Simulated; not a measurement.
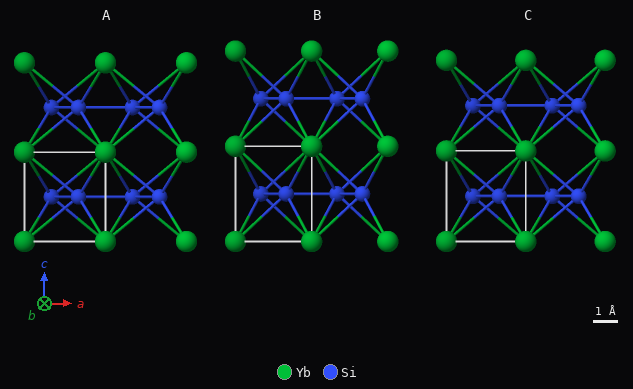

3 geometries from one relaxation of solid YbSi$_{2}$ (a generated structure, set up in P6/mmm) (coarse preliminary run), in shuffled order. The picture is a ball-and-stick view of the cell of the calculation, repeated 2 × 1 × 2 with one cell outlined, seen along the b axis.

Method: DFT PBEsol, scalar-relativistic, plane waves, PAW. Settings: plane-wave cutoff 420 eV; k-point mesh 6 × 6 × 6; occupations gaussian; smearing width 0.1 eV; no spin polarisation; cell and atoms relaxed; force threshold 0.05 eV/Å; at most 80 steps.

**Order the frames from highest to lowest energy.**

B, C, A. They are steps 0, 1, 4, at +0.398 eV per cell of the calculation, +41.7 meV per cell of the calculation relative to the last. After 3 accepted moves (4 points after the start) the energy has fallen by 0.398 eV per cell of the calculation. All forces vanish by symmetry, so only the cell relaxes. Pressure: 12.22 GPa at the start and −0.16 GPa at the end. The SCF was repeated once at an unchanged geometry on a basis and grid sized afresh for the cell, which shifted the energy by 2.1 meV per cell of the calculation at most. The atoms keep their places relative to the cell (all moves are under 0.005 Å). The volume changes by +6.2 %, with a = b 3.768 → 4.009 Å (+6.4 %), c 4.079 → 3.828 Å (−6.2 %). Some distances before and after: Si–Si 2.175 → 2.314 Å, Si–Yb 2.982 → 3.003 Å. The space group stays P6/mmm (No. 191). The run took 4.2 s on 4 threads of Arm Neoverse V1 (shared host), peak memory 0.37 GiB.

Limits of the set-up: 4f states are treated without a Hubbard U.
